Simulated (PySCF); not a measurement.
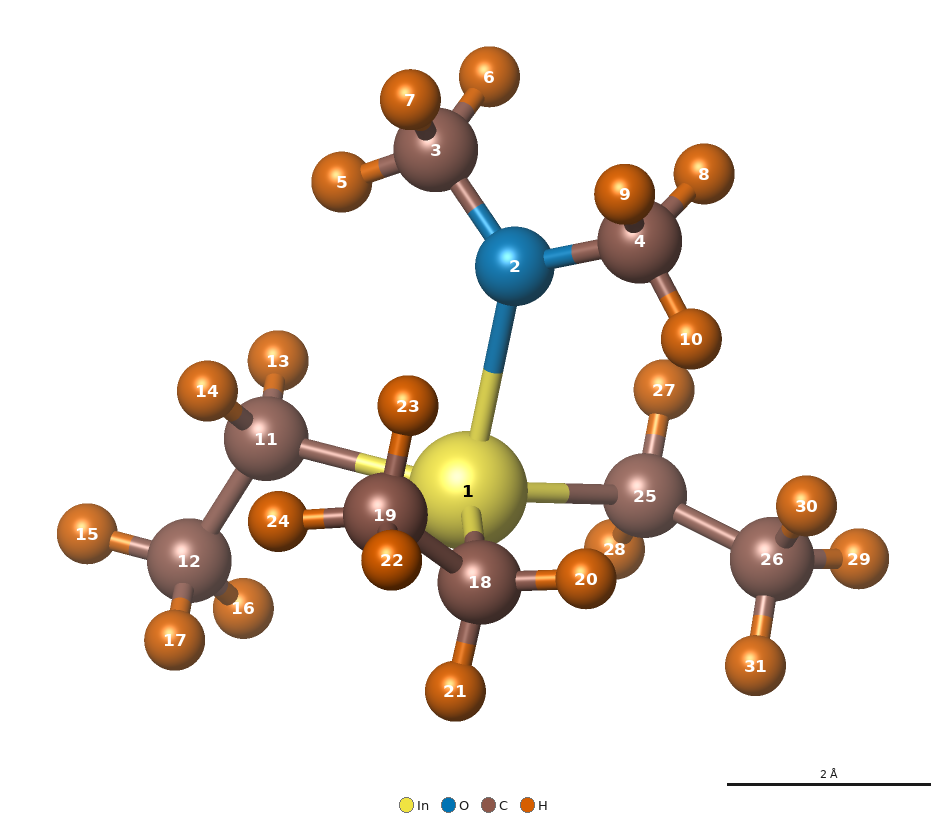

The atoms are numbered. The geometry was computed by an optimisation with PBE0-D3(BJ)/def2-SVP. No frequency run is at hand to confirm it as a minimum.

What are the angles In1–C11–H13, In1–C18–H21, O2–In1–C11, O2–In1–C25, O2–C4–H8, O2–C4–H9, O2–C4–H10, C3–O2–C4, C11–C12–H17, C18–C19–H23, C25–C26–H30, C26–C25–H27?

```json
{"angle": "In1–C11–H13", "degrees": "108.6"}
{"angle": "In1–C18–H21", "degrees": "108.0"}
{"angle": "O2–In1–C11", "degrees": "95.3"}
{"angle": "O2–In1–C25", "degrees": "95.5"}
{"angle": "O2–C4–H8", "degrees": "111.2"}
{"angle": "O2–C4–H9", "degrees": "110.9"}
{"angle": "O2–C4–H10", "degrees": "107.7"}
{"angle": "C3–O2–C4", "degrees": "114.4"}
{"angle": "C11–C12–H17", "degrees": "112.0"}
{"angle": "C18–C19–H23", "degrees": "111.7"}
{"angle": "C25–C26–H30", "degrees": "112.2"}
{"angle": "C26–C25–H27", "degrees": "110.8"}
```

Run time: the PBE0-D3(BJ)/def2-SVP geometry optimisation behind this (31 atoms in its input) needed 11 min of wall time on 2 threads of Intel Xeon Platinum 8259CL, with a peak memory of 1.6 GiB. The host was shared with other jobs, which can slow a run.
